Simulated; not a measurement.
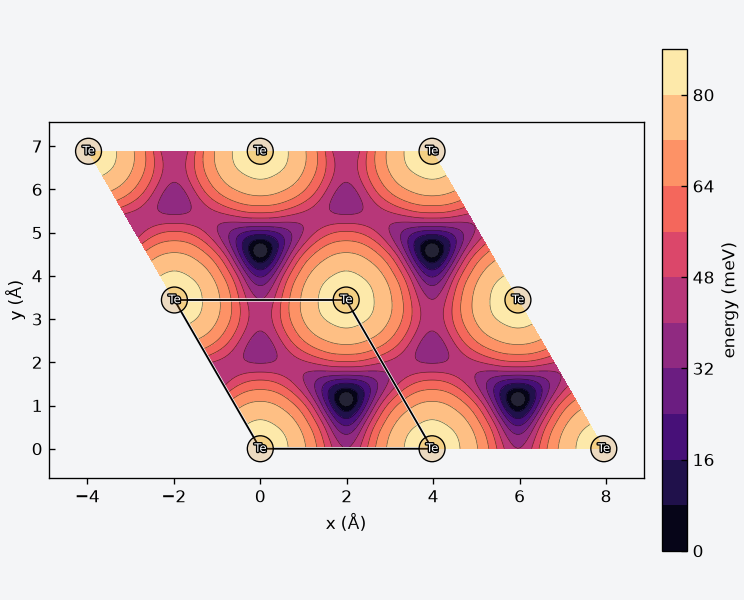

CO on a two-dimensional sheet of Te₂Pt of the 1T type (3 atoms of substrate and one adsorbate in a 1 × 1 cell). CO is moved over the surface cell; relaxed at each place: the height of the adsorbate's atoms; substrate rigid; the origin of the map has the adsorbate above Te2. Places are given modulo a cell vector. The map is drawn in real space over the plane of the surface. The grid has 6 × 6 points; 10 points were computed and 26 follow by symmetry. Energies are in meV, from the lowest grid point. With one adsorbate in each 1 × 1 cell, its nearest image is 4.0 Å away, so neighbouring adsorbates interact. These are results of DFT PBE+D3(BJ), scalar-relativistic, plane waves, PAW, not measurements. Settings: cutoff 420 eV, k-mesh 9×9×1, gaussian smearing 0.05 eV, no spin polarisation.

In the figure: filled contours, labelled circles for the atoms of the top layer and small ones for the second layer, the outline of one cell of the 2 × 2 shown. Between grid points the surface is interpolated.

The lowest grid point is at a threefold hollow over a second-layer Pt atom, (4/6, 2/6) of the cell vectors. A higher local minimum lies near a threefold hollow over a third-layer Te atom, (2/6, 4/6) of the cell vectors (35 meV above the lowest at that grid point). The highest grid point, the top site over a surface Te atom, (0/6, 0/6) of the cell vectors, lies 84 meV above the lowest. On the interpolated surface the easiest way out of the lowest well to the well at a threefold hollow over a third-layer Te atom, (2/6, 4/6) of the cell vectors passes a barrier of about 43 meV.

CO is replaced by Na; with it change spin treatment polarised (before unpolarised).

> How does the landscape change?

The lowest place stays at a threefold hollow over a second-layer Pt atom, (4/6, 2/6) of the cell vectors. The span from the lowest to the highest grid point grows from 84 to 184 meV. The easiest pass out of the lowest well goes from about 43 to about 84 meV on the interpolated surfaces. Higher wells of the new map: a threefold hollow over a third-layer Te atom, (2/6, 4/6) of the cell vectors, 53 meV up (that grid point lay 35 meV up before). In the new map: at the lowest point the adsorbate has 3 Te at 3.16 Å as nearest neighbours, at the highest 1 Te at 3.13 Å. Its relaxed height above the top atom is 2.17 Å at the lowest and 3.13 Å at the highest point.

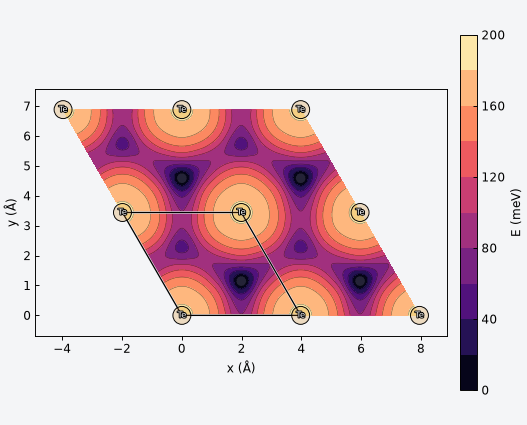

The map after the change, on a colour scale of its own. In the figure: filled contours, labelled circles for the atoms of the top layer and small ones for the second layer, the outline of one cell of the 2 × 2 shown. Between grid points the surface is interpolated.

PAW datasets: the set soft_1.

Of two timed runs behind this (inputs of 4 to 5 atoms), the shorter took 13 min of wall time and the longer 48 min, on 1 to 2 threads of Arm Neoverse V1 or Arm Neoverse V2. Launch command of the longer: `dft run input.yaml --threads 1 --pin off --max-ram 3072MiB --backend cpu --events-out ev --progress --plain --runs-dir out`. The hosts were shared, so the times are rough. The program was a development build.
